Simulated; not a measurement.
# HfO2: single-point calculation

The run: single-point calculation of HfO2 (slab, 6 atoms in the cell). Method and program: DFT, PBE, dispersion d3bj, plane waves, PAW, PAW set soft_1, no spin polarisation.

Figures and captions count atoms from 1; the log counts them from 0 in places.

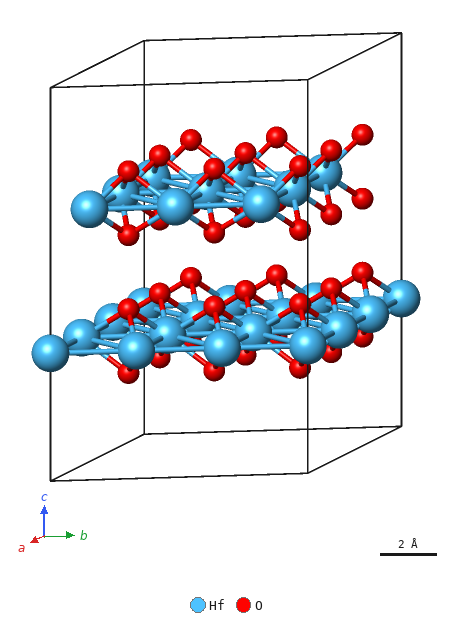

**Figure 1.** The structure as given in the input (ball-and-stick view of the 3 × 3 repeat of the cell, with the vacuum cut short, seen slightly off an axis).

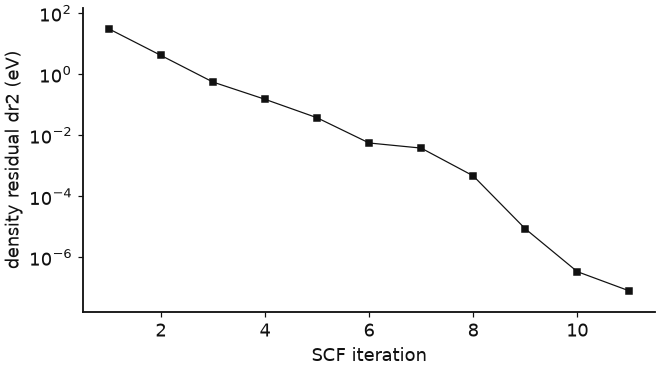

**Figure 2.** Convergence of the self-consistent field: density residual dr2 against the SCF iteration. The residual falls at every step.

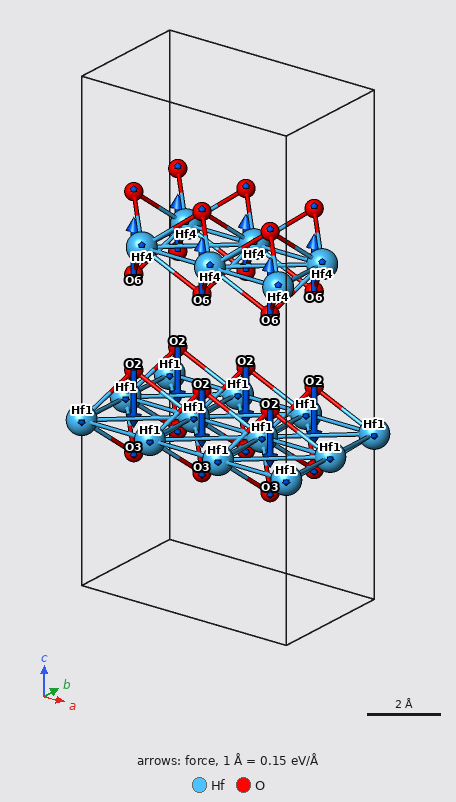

**Figure 3.** Forces on the atoms as blue arrows (ball-and-stick view of the 3 × 2 repeat of the cell, with the vacuum cut short, seen slightly off an axis; atoms are numbered from 1 in the order of the input). The largest act on O2 (0.25 eV/Å); O6 (0.24 eV/Å). The geometry is not a stationary point of this energy.

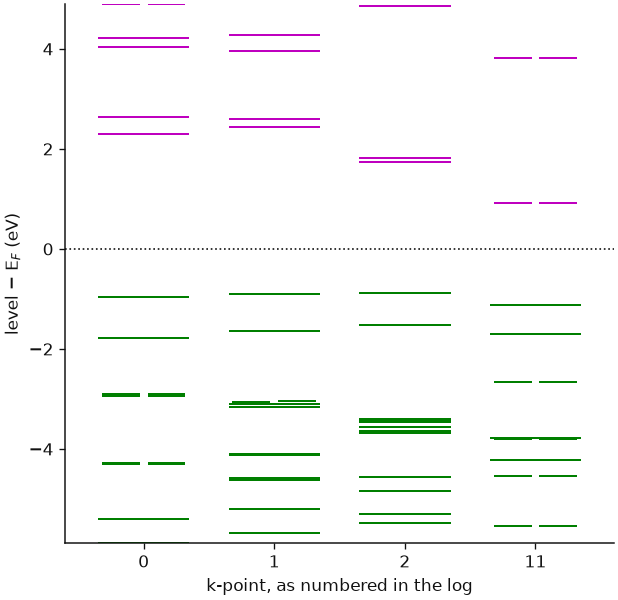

**Figure 4.** Kohn–Sham levels near the Fermi level (dotted) at the few k-points that the log prints; levels within 0.02 eV of each other stand side by side. Among these points the highest filled and lowest empty levels are 1.81 eV apart; the gap on the full mesh, 1.74 eV, has an edge at a point that isn't printed.

The input that produced these results follows, with the program's output.

**The input**
```yaml
crystal:
  lattice:
    - [3.1091090363, 0.0, 0.0]
    - [-1.5545545182, 2.6925674086, 0.0]
    - [0.0, 0.0, 22.163667776]
  atoms:
    - { symbol: Hf, position: [0.0, 0.0, 0.2556398608] }
    - { symbol: O, position: [0.3333333333, 0.6666666667, 0.3082447344] }
    - { symbol: O, position: [0.3333333333, 0.6666666667, 0.2030349871] }
    - { symbol: Hf, position: [0.6666666667, 1.3333333333, 0.4826706004] }
    - { symbol: O, position: [0.3333333333, 0.6666666667, 0.5352754741] }
    - { symbol: O, position: [0.3333333333, 0.6666666667, 0.4300657267] }
basis:
  ecutwfc: 420
  xc_grid: 1
kpoints:
  mp_grid: { grid: [9, 9, 1] }
hamiltonian:
  xc: pbe
  pseudopotentials: { kind: paw, paw: { folder: soft_1 } }
  dispersion: d3bj
scf:
  occupations: { method: gaussian, width: 0.05 }
output:
  forces: true
  eigenvalues: true
efield:
  axis: 3
  dipole_correction: true
  ramp_width: 0.04
```

Command:
```bash
dft run input.yaml --threads 1 --pin off --max-ram 3072MiB --backend cpu --events-out ev --progress --plain --runs-dir out
```

**Output**
```
Engine: dft, aarch64-unknown-linux-gnu
Pseudopotentials: kind: paw
Pseudopotential: Hf, paw, valence charge 26, recommended cutoff 420 eV (normal), [file]
Pseudopotential: O, paw, valence charge 6, recommended cutoff 420 eV (normal), [file]
Functional definition: PBE
  parameter kappa = 0.804
  parameter beta = 0.06672455060314922
  exchange = pbe_x(kappa = kappa, mu = beta*pi^2/3)
  correlation = pbe_c(beta = beta)
Crystal: 6 atoms, lattice volume = 185.543 Å³
Basis set: ecut = 420 eV, 3615 PW (Γ)
Bands: 46, of which v1, the nominal top of the filled ones, is band 38 counted from 1 (37 counted from 0)
Symmetry: 6 space group operations
k-points: 12 of 81 (time reversal used)
Non-local potential: Hf, projectors of the file, l = 0: 3, l = 1: 2, l = 2: 2, l = 3: 3
Non-local potential: O, projectors of the file, l = 0: 2, l = 1: 2, l = 2: 1
PAW form: soft (Blöchl's): semilocal exchange-correlation on the pseudo side does not see the compensation charge
PAW one-centre angular grid: Hf, 590 points (default); XC on 64 Gauss nodes
PAW one-centre angular grid: O, 110 points (default); XC on 64 Gauss nodes
Initial density: superposition of atomic densities (neutral atoms: chi_scale 0, normalization atom)
Initial wavefunctions: pseudopotential atomic-orbital guess
Functional: x = pbe(κ = 0.804, μ = 0.2195149727645171), c = pbe(β = 0.06672455060314922)
SCF iter   1: F=—  HF=-33729.147290 eV  |F-HF|=—  |Δ(HF+E_count)|=         —  Δρ=1.21e-1  dr2=3.12e1  ethr=3.10e-3  p=-0.000 e·Å  D=-1.91e-7 V/Å  ΔV_dip=0.00 eV  dr2_dipole=1.18e-8  V_vac-E_F(+/−)=8.83/8.83 eV  ⟨swp⟩=5.6  Hψ=2157  notcnv=0  defer=3
efield: sawtooth ramp at fractional position 0.8492 (placed from the atoms, in the widest stretch of the axis that holds none; the zero of the levels goes with the place), width 0.0400; the density the first Hamiltonian is built on has a dipole p = -0.000 e·Å; the dipole correction subtracts the counter field D = -1.91e-7 V/Å, which shifts the + side's vacuum level by +0.00 eV against the − side's; the planar-averaged density in the ramp window peaks in size at 3.5e-6 e/Å³
preconditioner: auto → Resta (q_TF=auto, 2.351 Å⁻¹)  ε∞=2.7  [insulator: Δε(μ)=5.173 eV  Ē_g=17.739 eV  σ=0.050 eV  W_gap=1.00  n_scr=34 (ndim 8)  ℏωp=23.1 eV  f_vac=0.555  D(μ)=0.00/eV (n_scr^D=0)  ε∞_Penn≈2.7  vacuum switching on, ρ_ref=2.3e-2 e/Å³]
SCF iter   2: F=—  HF=-33722.120236 eV  |F-HF|=—  |Δ(HF+E_count)|=    7.03e0  Δρ=6.33e-2  dr2=4.20e0  ethr=3.10e-3  p=-0.000 e·Å  D=-5.29e-5 V/Å  ΔV_dip=0.00 eV  dr2_dipole=6.27e-8  V_vac-E_F(+/−)=7.45/7.45 eV  ⟨swp⟩=4.2  Hψ=1551  notcnv=0  defer=43
SCF iter   3: F=—  HF=-33721.265295 eV  |F-HF|=—  |Δ(HF+E_count)|=   8.55e-1  Δρ=1.97e-2  dr2=5.62e-1  ethr=3.10e-3  p=0.000 e·Å  D=1.90e-5 V/Å  ΔV_dip=-0.00 eV  dr2_dipole=1.96e-9  V_vac-E_F(+/−)=7.51/7.51 eV  ⟨swp⟩=2.8  Hψ=1081  notcnv=0  defer=38
SCF iter   4: F=—  HF=-33721.243953 eV  |F-HF|=—  |Δ(HF+E_count)|=   2.13e-2  Δρ=8.33e-3  dr2=1.53e-1  ethr=7.40e-4  p=-0.000 e·Å  D=-2.18e-5 V/Å  ΔV_dip=0.00 eV  dr2_dipole=1.61e-7  V_vac-E_F(+/−)=7.13/7.13 eV  ⟨swp⟩=3.0  Hψ=1178  notcnv=0  defer=38
SCF iter   5: F=—  HF=-33721.183382 eV  |F-HF|=—  |Δ(HF+E_count)|=   6.06e-2  Δρ=3.62e-3  dr2=3.80e-2  ethr=2.02e-4  p=0.000 e·Å  D=6.60e-5 V/Å  ΔV_dip=-0.00 eV  dr2_dipole=6.87e-8  V_vac-E_F(+/−)=7.09/7.09 eV  ⟨swp⟩=3.8  Hψ=1302  notcnv=0  defer=38
SCF iter   6: F=—  HF=-33721.177463 eV  |F-HF|=—  |Δ(HF+E_count)|=   5.92e-3  Δρ=1.45e-3  dr2=5.66e-3  ethr=4.99e-5  p=0.000 e·Å  D=2.20e-5 V/Å  ΔV_dip=-0.00 eV  dr2_dipole=7.73e-9  V_vac-E_F(+/−)=7.02/7.02 eV  ⟨swp⟩=2.2  Hψ=709  notcnv=0  defer=38
SCF iter   7: F=—  HF=-33721.177533 eV  |F-HF|=—  |Δ(HF+E_count)|=   6.96e-5  Δρ=1.18e-3  dr2=3.85e-3  ethr=7.45e-6  p=0.000 e·Å  D=3.95e-5 V/Å  ΔV_dip=-0.00 eV  dr2_dipole=1.91e-9  V_vac-E_F(+/−)=7.01/7.01 eV  ⟨swp⟩=2.1  Hψ=976  notcnv=0  defer=38
SCF iter   8: F=—  HF=-33721.176940 eV  |F-HF|=—  |Δ(HF+E_count)|=   5.93e-4  Δρ=4.21e-4  dr2=4.74e-4  ethr=5.06e-6  p=0.000 e·Å  D=3.48e-5 V/Å  ΔV_dip=-0.00 eV  dr2_dipole=1.30e-10  V_vac-E_F(+/−)=7.00/7.00 eV  ⟨swp⟩=2.0  Hψ=642  notcnv=0  defer=38
SCF iter   9: F=—  HF=-33721.176870 eV  |F-HF|=—  |Δ(HF+E_count)|=   6.96e-5  Δρ=6.12e-5  dr2=8.75e-6  ethr=6.24e-7  p=0.000 e·Å  D=3.38e-5 V/Å  ΔV_dip=-0.00 eV  dr2_dipole=4.62e-10  V_vac-E_F(+/−)=6.99/6.99 eV  ⟨swp⟩=2.0  Hψ=861  notcnv=0  defer=38
SCF iter  10: F=—  HF=-33721.176903 eV  |F-HF|=—  |Δ(HF+E_count)|=   3.29e-5  Δρ=1.41e-5  dr2=3.44e-7  ethr=1.15e-8  p=0.000 e·Å  D=2.43e-5 V/Å  ΔV_dip=-0.00 eV  dr2_dipole=2.63e-9  V_vac-E_F(+/−)=6.99/6.99 eV  ⟨swp⟩=2.7  Hψ=1076  notcnv=0  defer=38
SCF iter  11: F=-33721.176903 eV  HF=-33721.176903 eV  |F-HF|=6.93e-8  |Δ(HF+E_count)|=   9.61e-8  Δρ=7.02e-6  dr2=8.04e-8  ethr=1.32e-10  p=0.000 e·Å  D=3.65e-5 V/Å  ΔV_dip=-0.00 eV  dr2_dipole=2.03e-9  V_vac-E_F(+/−)=6.99/6.99 eV  ⟨swp⟩=15.6  Hψ=3412  notcnv=0
SCF 1 converged in 11 iterations: F = -33721.176903 eV  dr2 = 8.04e-8
  greatest PAW one-centre occupation: 0.999 electrons in one spin orbital (limit 2), on the Hf atom at site 0 (counted from 0), in its partial waves of l = 0
SCF converged after 11 iterations
Free energy (F): -33721.176903 eV
Harris-Foulkes:  -33721.176903 eV  (|F-HF|=6.93e-8)
Internal energy: -33721.176903 eV  (E = F + TS)
E sigma→0 (E₀):  -33721.176903 eV
Fermi energy:    1.035247 eV
Dipole field:    D = -0.000026 V/Å  (p = -0.000027 e·Å, saw-weighted, corrected)
Work function:   Φ+ = 6.9881 eV   Φ− = 6.9875 eV
Levels:          The Fermi level and band energies are counted from a zero that moves with the ramp; work functions are not
--- Per-component energies (eV) ---
  E_band       = -1109.993157
  E_kinetic    = 1484.820316
  E_local      = -97666.002974  (includes V_loc(G=0)·N_el)
  E_nonlocal   = 334.534238
  E_hartree    = 47953.962300
  E_xc         = -818.842896
  E_vxc        = -874.148386  (∫ρ·V_xc dr)
  E_paw        = -16048.316721  (= ΣΔE_a)
  E_vpaw       = -297.105940  (= ΣTr[D̂ρ^β])
  E_aug_tail   = 0.003200  (compensation charges beyond the density's cutoff)
  E_efield     = 0.000000  (sawtooth field / dipole correction)
  E_vefield    = 0.000000  (∫n·V_field dr)
  E_ewald      = 31039.545395
  E_disp       = -0.879761  (pairwise vdW)
  E_smearing   = -0.000000  (= −TS)
  E_closure    = 0.000000  (closes the sum)
  Σ components = -33721.176903   (vs F -33721.176903, Δ=0.00e0)
--- Forces (eV/Å), atoms counted from 1 ---
  atom   1  Hf     0.00000000    -0.00000000    -0.02645280
  atom   2  O      0.00000000    -0.00000000    -0.24662286
  atom   3  O      0.00000000    -0.00000000    -0.02682964
  atom   4  Hf     0.00000000     0.00000000     0.02625191
  atom   5  O     -0.00000000    -0.00000000     0.02777573
  atom   6  O     -0.00000000    -0.00000000     0.24364796
  max |Σ_I F_I| component: 2.23e-3 eV/Å
--- Band table (eV; the first three rows and the last of 12) ---
  k-point 0: bands = ["-61.2294", "-61.2282", "-29.9916", "-29.9897", "-29.6020", "-29.6020", "-29.6009", "-29.6009", "-18.0047", "-17.9265", "-16.0202", "-15.9049", "-11.1165", "-11.1130", "-11.0761", "-11.0761", "-11.0747", "-11.0747", "-11.0306", "-11.0292", "-11.0085", "-11.0085", "-11.0071", "-11.0071", "-11.0024", "-10.9965", "-4.8397", "-4.3660", "-3.2702", "-3.2702", "-3.2370", "-3.2370", "-1.9095", "-1.9095", "-1.8598", "-1.8598", "-0.7440", "0.0682", "3.3274", "3.6805", "5.0766", "5.2621", "5.9268", "5.9268", "5.9795", "5.9795"]
  k-point 1: bands = ["-61.2226", "-61.2214", "-29.9634", "-29.9616", "-29.7287", "-29.7275", "-29.6258", "-29.6246", "-17.8471", "-17.7685", "-16.0837", "-15.9726", "-11.1093", "-11.1059", "-11.0725", "-11.0711", "-11.0698", "-11.0684", "-11.0418", "-11.0404", "-11.0145", "-11.0131", "-11.0094", "-11.0080", "-10.9975", "-10.9918", "-4.6439", "-4.1716", "-3.5936", "-3.5488", "-3.0917", "-3.0552", "-2.1218", "-2.0666", "-2.0160", "-2.0102", "-0.6093", "0.1246", "3.4724", "3.6370", "4.9843", "5.3155", "5.9992", "6.0527", "6.1746", "6.2967"]
  k-point 2: bands = ["-61.2051", "-61.2039", "-30.0347", "-30.0335", "-29.8909", "-29.8893", "-29.6853", "-29.6842", "-17.4703", "-17.3912", "-16.2444", "-16.1435", "-11.0943", "-11.0915", "-11.0682", "-11.0668", "-11.0610", "-11.0596", "-11.0537", "-11.0523", "-11.0255", "-11.0241", "-11.0118", "-11.0104", "-10.9878", "-10.9828", "-4.4507", "-4.2700", "-3.8056", "-3.5314", "-2.6489", "-2.5968", "-2.5182", "-2.4249", "-2.3786", "-2.3582", "-0.4848", "0.1559", "2.7769", "2.8539", "5.8903", "6.0748", "6.2635", "6.2675", "6.3149", "6.4614"]
  k-point 11: bands = ["-61.1628", "-61.1616", "-30.4032", "-30.4020", "-30.1576", "-30.1564", "-29.7115", "-29.7103", "-16.6733", "-16.5589", "-16.5579", "-16.5164", "-11.1323", "-11.1309", "-11.0674", "-11.0660", "-11.0385", "-11.0371", "-11.0343", "-11.0329", "-11.0264", "-11.0250", "-11.0208", "-11.0194", "-10.9509", "-10.9475", "-4.4965", "-4.4956", "-3.5003", "-3.4995", "-3.1914", "-2.7628", "-2.7619", "-2.7385", "-1.6242", "-1.6234", "-0.6738", "-0.0940", "1.9611", "1.9621", "4.8469", "4.8479", "7.4322", "7.4967", "8.5151", "8.6373"]
```

**Results in brief**

```tsv
quantity	value
outcome	converged
electrons treated	76
free energy	−33721.1769 eV
Fermi energy	1.035 eV
gap on the k-point mesh	1.74 eV
largest force (length of the vector)	0.247 eV/Å
hardware	1 thread of Arm Neoverse N1, 98 GiB of memory available, shared host
wall time	25 s
peak memory	0.38 GiB
```

Settings chosen away from the usual ones: basis.xc_grid set to 1. Spin–orbit coupling is left out, which matters for Hf.
